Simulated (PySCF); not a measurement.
# SeF (SMILES F[Se]): levels of theory compared

We compute a comparison of 6 runs (UHF/3-21G, UB2PLYP/aug-cc-pVTZ, UBHLYP/aug-cc-pVTZ, UM06-L/aug-cc-pVTZ, UPBE/aug-cc-pVTZ, USCS-MP2/aug-cc-pVTZ) of SeF. Input form: a Python script.

The calculation is run with PySCF 2.14.0.

8 further runs of the same task are left out: 1 that didn't finish, 7 set aside as unsound or not needed. Runs told in other sessions of the task aren't counted.

### Step 1. The molecule

SeF has 2 atoms, charge 0, and is taken as a doublet. SMILES: `F[Se]`. The shape comes from GFN2-xTB, which is rough for such elements, and wasn't checked as a minimum.

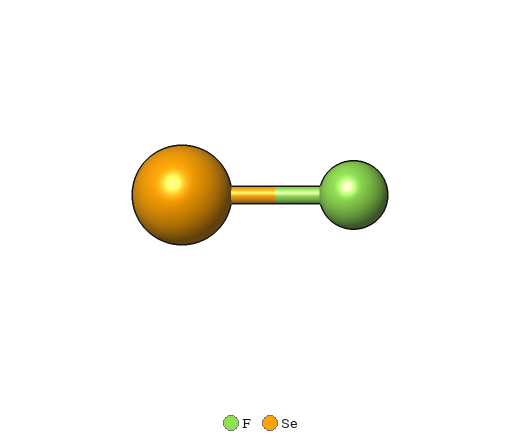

Viewed from a chosen angle; fluorine green, selenium orange.

### Step 2. A single-point energy at UHF/3-21G (run 1)

run.py

```python
# Selenium monofluoride
from pyscf import gto, scf

mol = gto.M(
    atom='''
F    0.000000   0.000000   0.000000
Se   0.000000   0.000000   1.807610
''',
    spin=1,
    basis='3-21g',
    verbose=3,
    max_memory=1860,
)

mf = scf.UHF(mol)
mf.conv_tol = 1e-10
mf.kernel()
if not mf.converged:
    mf = mf.newton().run(mf.mo_coeff, mf.mo_occ)

e_tot = mf.e_tot
print('E(%s) = %.9f' % ('HF', e_tot))
```

Run with:

```sh
OMP_NUM_THREADS=1 python run.py
```

The log of the run:

```text
converged SCF energy = -2487.33924985894  <S^2> = 0.75453342  2S+1 = 2.0045283
E(HF) = -2487.339249859
```

It took 0.5 s on 1 thread of Arm Neoverse V2, shared host; peak memory 0.099 GiB.

### Step 3. The energy at UB2PLYP/aug-cc-pVTZ (run 2)

mol.xyz

```xyz
2

F      0.000000     0.000000     0.000000
Se     0.000000     0.000000     1.807610
```

job.py

```python
from pyscf import gto, dft, mp

molecule = gto.M(
    atom='mol.xyz',
    basis='aug-cc-pvtz',
    charge=0,
    max_memory=1860,
    spin=1,
    verbose=3,
)

mf = dft.UKS(molecule, xc='0.53*HF + 0.47*B88, 0.73*LYP')
mf.conv_tol = 1e-10
mf.grids.level = 5
mf.kernel()
if not mf.converged:
    mf = mf.newton().run(mf.mo_coeff, mf.mo_occ)

pt = mp.MP2(mf, frozen=10).run()
etot = mf.e_tot + 0.27 * pt.e_corr
print('PT2 part  %.8f' % (0.27 * pt.e_corr))
print(f'total energy: {etot:.8f} hartree')
```

Run with:

```sh
OMP_NUM_THREADS=1 python job.py
```

The log of the run:

```text
WARN: HOMO -0.246368467354092 >= LUMO -0.246368467354094

converged SCF energy = -2500.83752843135  <S^2> = 0.7556615  2S+1 = 2.0056535
E(UMP2) = -2501.39432084107  E_corr = -0.556792409717183
E(SCS-UMP2) = -2501.37287345241  E_corr = -0.535345021060624
PT2 part  -0.15033395
total energy: -2500.98786238 hartree
```

Run time: 19 s. Hardware: 1 thread of Arm Neoverse V2, shared host; peak memory 0.53 GiB.

Runs 3 to 5 aren't shown in full; the table further down has their settings and results.

### Step 4. The energy at USCS-MP2/aug-cc-pVTZ (run 6)

run.py

```python
from pyscf import gto, mp

system = gto.Mole()
system.atom = '''
F    0.000000   0.000000   0.000000
Se   0.000000   0.000000   1.807610
'''
system.verbose = 3
system.spin = 1
system.basis = 'aug-cc-pvtz'
system.max_memory = 1860
system.build()

mf = system.UHF()
mf.conv_tol = 1e-10
mf.kernel()
if not mf.converged:
    mf = mf.newton().run(mf.mo_coeff, mf.mo_occ)

pt = mp.MP2(mf, frozen=10).run()
e_tot = mf.e_tot + 1.2 * pt.e_corr_os + pt.e_corr_ss / 3
print('Final energy', e_tot)
```

Run with:

```sh
OMP_NUM_THREADS=1 python run.py
```

The log of the run:

```text
converged SCF energy = -2499.32386405221  <S^2> = 0.76294066  2S+1 = 2.0128991
E(UMP2) = -2499.78191270778  E_corr = -0.45804865556345
E(SCS-UMP2) = -2499.7653526657  E_corr = -0.4414886134831
Final energy -2499.765352665696
```

Wall time 5.4 s (1 thread of Arm Neoverse V2, shared host); peak memory 0.29 GiB.

### Step 5. All runs side by side

```tsv
run	level	frozen core orbitals	integration grid	energy (Eh)	dipole moment (D) of the reference	HOMO energy (eV)	LUMO energy (eV)	wall time
1	UHF/3-21G	–	–	-2487.339250	2.37	-9.56	-0.23	0.5 s
2	UB2PLYP/aug-cc-pVTZ	10	5	-2500.987862	1.95	-8.32	-3.26	19 s
3	UBHLYP/aug-cc-pVTZ	–	5	-2501.377259	1.95	-8.40	-3.69	17 s
4	UM06-L/aug-cc-pVTZ	–	5	-2501.329060	1.65	-5.97	-5.41	32 s
5	UPBE/aug-cc-pVTZ	–	5	-2500.978154	1.47	-5.91	-5.70	23 s
6	USCS-MP2/aug-cc-pVTZ	10	–	-2499.765353	2.18	-10.17	-0.61	5.4 s
```

### Step 6. What came out

| quantity | value |
| --- | --- |
| run 6: total energy | -2499.76535 Eh |
| run 6: dipole moment (Hartree–Fock density) | 2.18 D |
| run 6: HOMO energy (Hartree–Fock orbitals) (highest over α and β) | -10.17 eV |
| run 6: LUMO energy (Hartree–Fock orbitals) (lowest over α and β) | -0.61 eV |
| run 6: correlation energy (10 core orbitals frozen) | -441.5 mEh |
| run 6: ⟨S²⟩ of the reference determinant | 0.763 |

What this shows: Over runs 1, 2, 3, 4, 5 the dipole moment (its size) runs from 1.47 D (UPBE/aug-cc-pVTZ) to 2.37 D (UHF/3-21G). The two ends differ in method and basis. Totals of different functionals can't be ranked against each other. All runs together took 97 s, the longest 32 s.
